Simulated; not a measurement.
## C₈H₁₈As₂N₂Ni: geometry relaxation (part 2 of 2)

C₈H₁₈As₂N₂Ni (trans-Ni(CN)2(AsMe3)2); RKS PBE-D4/def2-SVP. The geometry: GFN2-xTB start.

**Trajectory as extended XYZ (Å, eV, eV/Å), 5 frames, from step=1 to step=5**
```
31
Properties=species:S:1:pos:R:3:forces:R:3 step=1 energy=-174230.18488
Ni   -0.0027   -0.0011   -0.0070   -0.0100   0.0058  -0.0239
C     1.8216   -0.1090   -0.0356   -3.0443   0.2478   0.0111
N     2.9710   -0.2076   -0.0391    3.4160  -0.2948  -0.0177
As    0.0389    2.2738   -0.0157   -0.0137   0.0944   0.0009
C    -1.0134    3.1411   -1.4088    0.1241  -0.1779   0.1670
C    -0.7127    3.1012    1.5807    0.0897  -0.1740  -0.1758
C     1.7316    3.2305   -0.1736   -0.2256  -0.2351   0.0292
H    -0.9499    4.2265   -1.3026    0.0712   0.4996   0.0955
H    -2.0530    2.8226   -1.3242   -0.4925  -0.2424   0.1002
H    -0.6399    2.8547   -2.3934    0.2206  -0.1755  -0.4486
H    -1.7461    2.7744    1.7042   -0.4988  -0.2320  -0.0078
H    -0.1430    2.7994    2.4616    0.3058  -0.1783   0.3829
H    -0.6801    4.1890    1.4874    0.0417   0.5072  -0.0933
H     2.3914    2.9457    0.6469    0.2984  -0.2150   0.3932
H     2.2217    2.9581   -1.1093    0.2149  -0.1986  -0.4481
H     1.5625    4.3094   -0.1508   -0.1670   0.4916   0.0171
C    -1.8272    0.1105    0.0396    3.0760  -0.2733  -0.1022
N    -2.9749    0.2191    0.0789   -3.4371   0.3192   0.1137
As   -0.0411   -2.2749   -0.0031    0.0031  -0.1079   0.0108
C     0.8915   -3.1186    1.4864   -0.1076   0.1769  -0.1845
C    -1.7391   -3.2358    0.0240    0.2211   0.2609  -0.0002
C     0.8443   -3.1220   -1.5189   -0.1018   0.1834   0.1746
H     0.8456   -4.2055    1.3870   -0.0548  -0.5016  -0.0916
H     0.4317   -2.8243    2.4313   -0.2608   0.1770   0.4237
H     1.9325   -2.7926    1.4879    0.4965   0.2355  -0.0588
H    -2.3070   -2.9518    0.9109   -0.2520   0.2086   0.4220
H    -2.3283   -2.9646   -0.8531   -0.2615   0.2016  -0.4192
H    -1.5669   -4.3140    0.0296    0.1738  -0.5080   0.0000
H     0.3559   -2.8278   -2.4497   -0.2702   0.1750  -0.4115
H     1.8852   -2.7978   -1.5535    0.4980   0.2338   0.0444
H     0.7997   -4.2087   -1.4178   -0.0534  -0.5040   0.0969
31
Properties=species:S:1:pos:R:3:forces:R:3 step=2 energy=-174230.39805
Ni   -0.0028   -0.0007   -0.0115   -0.0065   0.0014   0.0011
C     1.8297   -0.1262   -0.0434    0.1569   0.0208   0.0032
N     3.0076   -0.2378   -0.0499   -0.0413  -0.0108  -0.0049
As    0.0353    2.2646   -0.0138    0.0352  -0.1928  -0.0092
C    -1.0393    3.0780   -1.4268    0.0472   0.0499   0.0859
C    -0.7343    3.0434    1.6030    0.0324   0.0295  -0.0889
C     1.7696    3.1499   -0.1744   -0.1620   0.0728   0.0305
H    -1.0220    4.1770   -1.3176   -0.0161   0.1057  -0.0248
H    -2.0713    2.6958   -1.3388   -0.0530  -0.0618   0.0496
H    -0.6319    2.7940   -2.4117    0.0664  -0.0373  -0.0884
H    -1.7653    2.6654    1.7126   -0.0819  -0.0612  -0.0352
H    -0.1404    2.7365    2.4801    0.0833  -0.0427   0.0763
H    -0.7354    4.1443    1.5193   -0.0122   0.1193   0.0231
H     2.4238    2.8209    0.6503    0.0295  -0.0739   0.0748
H     2.2430    2.8537   -1.1251    0.0219  -0.0655  -0.0968
H     1.6288    4.2444   -0.1418    0.0301   0.1291  -0.0041
C    -1.8352    0.1264    0.0378   -0.1473  -0.0122   0.0148
N    -3.0116    0.2462    0.0790    0.0388   0.0033  -0.0042
As   -0.0379   -2.2654   -0.0024   -0.0329   0.1881  -0.0026
C     0.9159   -3.0577    1.5062   -0.0457  -0.0335  -0.0875
C    -1.7779   -3.1541    0.0256    0.1681  -0.0660  -0.0005
C     0.8685   -3.0615   -1.5379   -0.0444  -0.0421   0.0872
H     0.9112   -4.1578    1.4103    0.0144  -0.1115   0.0235
H     0.4258   -2.7629    2.4492   -0.0732   0.0383   0.0864
H     1.9509   -2.6741    1.5005    0.0674   0.0619  -0.0459
H    -2.3348   -2.8360    0.9225   -0.0253   0.0715   0.0867
H    -2.3568   -2.8490   -0.8619   -0.0280   0.0693  -0.0875
H    -1.6325   -4.2482    0.0313   -0.0297  -0.1367   0.0007
H     0.3510   -2.7672   -2.4664   -0.0756   0.0389  -0.0825
H     1.9041   -2.6804   -1.5641    0.0690   0.0628   0.0445
H     0.8642   -4.1614   -1.4402    0.0145  -0.1146  -0.0252
31
Properties=species:S:1:pos:R:3:forces:R:3 step=3 energy=-174230.40643
Ni   -0.0026   -0.0005   -0.0096   -0.0046  -0.0016  -0.0117
C     1.8338   -0.1226   -0.0459    0.2613  -0.0134   0.0007
N     3.0132   -0.2346   -0.0560   -0.2182   0.0094  -0.0018
As    0.0408    2.2619   -0.0147    0.0232   0.1190  -0.0044
C    -1.0296    3.0817   -1.4268   -0.0465  -0.0349  -0.0010
C    -0.7313    3.0422    1.6001   -0.0369  -0.0272   0.0077
C     1.7676    3.1589   -0.1743    0.0079  -0.0343   0.0206
H    -1.0383    4.1851   -1.3228    0.0113  -0.0385   0.0088
H    -2.0536    2.6699   -1.3357    0.0147   0.0251  -0.0273
H    -0.6081    2.7991   -2.4104   -0.0116   0.0077   0.0008
H    -1.7579    2.6393    1.6986    0.0143   0.0169   0.0196
H    -0.1295    2.7320    2.4754   -0.0111   0.0050   0.0045
H    -0.7521    4.1479    1.5292    0.0070  -0.0300  -0.0097
H     2.4173    2.8044    0.6482    0.0171   0.0126  -0.0259
H     2.2307    2.8520   -1.1309    0.0209   0.0087   0.0104
H     1.6497    4.2601   -0.1352   -0.0171  -0.0385  -0.0008
C    -1.8388    0.1222    0.0446   -0.2568   0.0243   0.0168
N    -3.0168    0.2404    0.0884    0.2180  -0.0168  -0.0101
As   -0.0432   -2.2625   -0.0025   -0.0255  -0.1232   0.0011
C     0.9092   -3.0570    1.5055    0.0418   0.0311   0.0023
C    -1.7753   -3.1630    0.0257   -0.0041   0.0368   0.0031
C     0.8615   -3.0641   -1.5360    0.0435   0.0314  -0.0032
H     0.9282   -4.1617    1.4186   -0.0086   0.0341  -0.0083
H     0.4081   -2.7614    2.4469    0.0108  -0.0057   0.0009
H     1.9372   -2.6457    1.4923   -0.0139  -0.0215   0.0236
H    -2.3254   -2.8262    0.9245   -0.0213  -0.0103  -0.0172
H    -2.3473   -2.8400   -0.8646   -0.0206  -0.0103   0.0170
H    -1.6522   -4.2642    0.0321    0.0176   0.0369  -0.0009
H     0.3336   -2.7693   -2.4628    0.0109  -0.0057  -0.0018
H     1.8906   -2.6556   -1.5545   -0.0138  -0.0211  -0.0245
H     0.8803   -4.1686   -1.4475   -0.0097   0.0338   0.0107
31
Properties=species:S:1:pos:R:3:forces:R:3 step=4 energy=-174230.40887
Ni   -0.0027   -0.0005   -0.0106   -0.0028  -0.0017  -0.0069
C     1.8346   -0.1254   -0.0486    0.0707   0.0100   0.0020
N     3.0121   -0.2400   -0.0600   -0.0432  -0.0060  -0.0031
As    0.0402    2.2622   -0.0147    0.0090   0.0091  -0.0002
C    -1.0328    3.0763   -1.4285   -0.0054  -0.0011   0.0026
C    -0.7350    3.0370    1.6017   -0.0079  -0.0001  -0.0025
C     1.7704    3.1525   -0.1732   -0.0162   0.0045   0.0096
H    -1.0376    4.1788   -1.3237    0.0003  -0.0059  -0.0031
H    -2.0582    2.6693   -1.3405    0.0075   0.0032  -0.0009
H    -0.6119    2.7943   -2.4123    0.0001   0.0021  -0.0007
H    -1.7626    2.6382    1.7012    0.0050   0.0007  -0.0004
H    -0.1352    2.7264    2.4780   -0.0007   0.0006   0.0010
H    -0.7525    4.1421    1.5301    0.0004  -0.0043   0.0026
H     2.4232    2.7992    0.6469    0.0020  -0.0024  -0.0065
H     2.2350    2.8497   -1.1302    0.0042  -0.0011   0.0011
H     1.6495    4.2526   -0.1321    0.0021  -0.0065  -0.0016
C    -1.8395    0.1251    0.0459   -0.0668  -0.0013   0.0094
N    -3.0157    0.2453    0.0908    0.0423   0.0002  -0.0034
As   -0.0426   -2.2627   -0.0026   -0.0090  -0.0114  -0.0006
C     0.9125   -3.0515    1.5070    0.0059   0.0025  -0.0028
C    -1.7782   -3.1564    0.0259    0.0182  -0.0035   0.0012
C     0.8652   -3.0590   -1.5373    0.0065  -0.0010   0.0036
H     0.9277   -4.1555    1.4201    0.0000   0.0052   0.0030
H     0.4128   -2.7554    2.4488    0.0003  -0.0012   0.0008
H     1.9419   -2.6450    1.4957   -0.0060  -0.0023   0.0002
H    -2.3308   -2.8219    0.9237   -0.0035   0.0023  -0.0038
H    -2.3523   -2.8366   -0.8637   -0.0038   0.0015   0.0035
H    -1.6518   -4.2566    0.0328   -0.0022   0.0060  -0.0004
H     0.3386   -2.7644   -2.4648    0.0002  -0.0013  -0.0009
H     1.8955   -2.6551   -1.5581   -0.0063  -0.0017  -0.0002
H     0.8802   -4.1628   -1.4476   -0.0007   0.0049  -0.0027
31
Properties=species:S:1:pos:R:3:forces:R:3 step=5 energy=-174230.40902
Ni   -0.0026   -0.0004   -0.0114   -0.0015  -0.0019  -0.0048
C     1.8356   -0.1257   -0.0519    0.0124   0.0128   0.0021
N     3.0125   -0.2417   -0.0653   -0.0027  -0.0084  -0.0031
As    0.0402    2.2622   -0.0146    0.0042   0.0015   0.0003
C    -1.0319    3.0756   -1.4294    0.0008   0.0000   0.0001
C    -0.7366    3.0354    1.6017   -0.0035   0.0009  -0.0017
C     1.7705    3.1518   -0.1721   -0.0081   0.0026   0.0053
H    -1.0371    4.1781   -1.3251   -0.0003  -0.0009  -0.0017
H    -2.0573    2.6686   -1.3422    0.0021   0.0008   0.0005
H    -0.6103    2.7937   -2.4129    0.0004   0.0009   0.0010
H    -1.7641    2.6364    1.6997    0.0020  -0.0006  -0.0008
H    -0.1378    2.7239    2.4785   -0.0006   0.0002  -0.0009
H    -0.7541    4.1405    1.5317    0.0003  -0.0013   0.0015
H     2.4241    2.7959    0.6461    0.0004  -0.0014  -0.0026
H     2.2345    2.8510   -1.1301    0.0008  -0.0005   0.0009
H     1.6508    4.2518   -0.1284    0.0016  -0.0019  -0.0008
C    -1.8404    0.1254    0.0483   -0.0099  -0.0055   0.0061
N    -3.0160    0.2462    0.0949    0.0018   0.0036  -0.0016
As   -0.0426   -2.2627   -0.0027   -0.0040  -0.0026  -0.0019
C     0.9127   -3.0498    1.5076    0.0006   0.0014  -0.0006
C    -1.7782   -3.1555    0.0260    0.0090  -0.0022   0.0014
C     0.8656   -3.0585   -1.5374    0.0013  -0.0025   0.0021
H     0.9280   -4.1538    1.4223    0.0003   0.0012   0.0016
H     0.4132   -2.7527    2.4492    0.0002  -0.0004  -0.0010
H     1.9420   -2.6433    1.4958   -0.0019  -0.0003  -0.0007
H    -2.3313   -2.8199    0.9231   -0.0008   0.0013  -0.0018
H    -2.3524   -2.8360   -0.8637   -0.0008   0.0007   0.0016
H    -1.6527   -4.2557    0.0337   -0.0017   0.0018  -0.0003
H     0.3392   -2.7639   -2.4651    0.0000  -0.0005   0.0010
H     1.8957   -2.6546   -1.5579   -0.0023   0.0002   0.0005
H     0.8807   -4.1622   -1.4483   -0.0003   0.0010  -0.0017
```

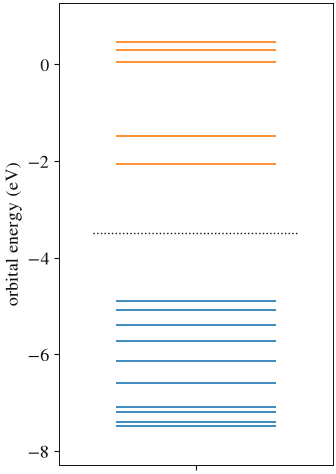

**Figure 1.** Orbital energies near the frontier; the dotted line parts filled from empty levels, and levels within 0.02 eV of each other stand side by side. Highest filled −4.90 eV, lowest empty −2.07 eV, 2.83 eV apart.

**Summary**

| quantity | value |
| --- | --- |
| outcome | converged |
| total energy | −174230.4091 eV |
| mean-field energy | −174229.2787 eV |
| dispersion energy | −1.1303 eV |
| HOMO | −4.90 eV |
| LUMO | −2.07 eV |
| largest force (length of the vector) at the end | 0.018 eV/Å |
| dipole moment | 0.04 D |
| wall time | 44 s (CPU time 2.8 min) |
| peak memory | 0.88 GiB |

Hardware used: 4 threads of Arm Neoverse V1. The host was shared, and the program was a development build.
